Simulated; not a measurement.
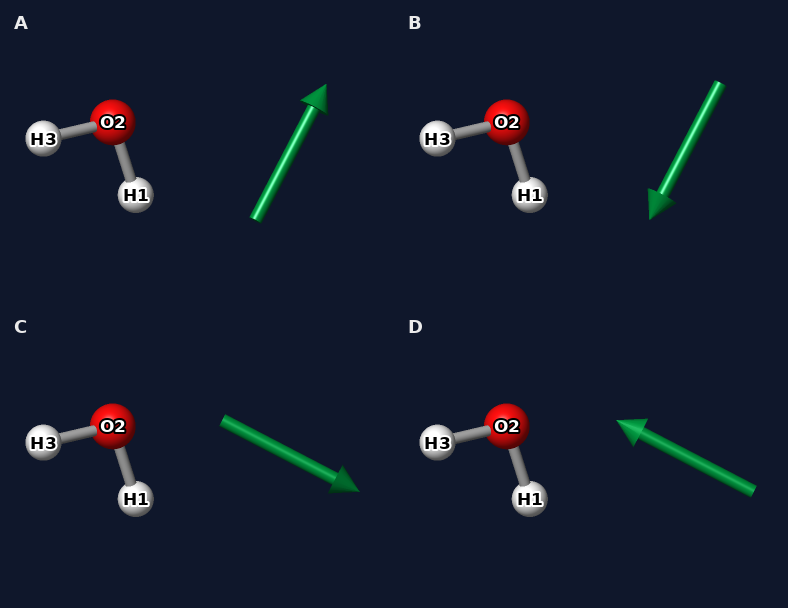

The same molecule four times, each with an arrow. The geometry was computed by an optimisation with PBE0-D4/def2-TZVP. Properties computed with RKS PBE0-D4/def2-TZVP.

**Which arrow points along the dipole moment, from the negative to the positive end?**

B. The dipole moment is 2.07 D; it points from the side of O2 to the side of H1, H3 (the outermost atoms at the two ends).

The PBE0-D4/def2-TZVP relaxation behind this (3 atoms in its input) took 0.5 s of wall time on 4 threads of AMD EPYC 7R43. The host was shared with other jobs. The program was a development build.
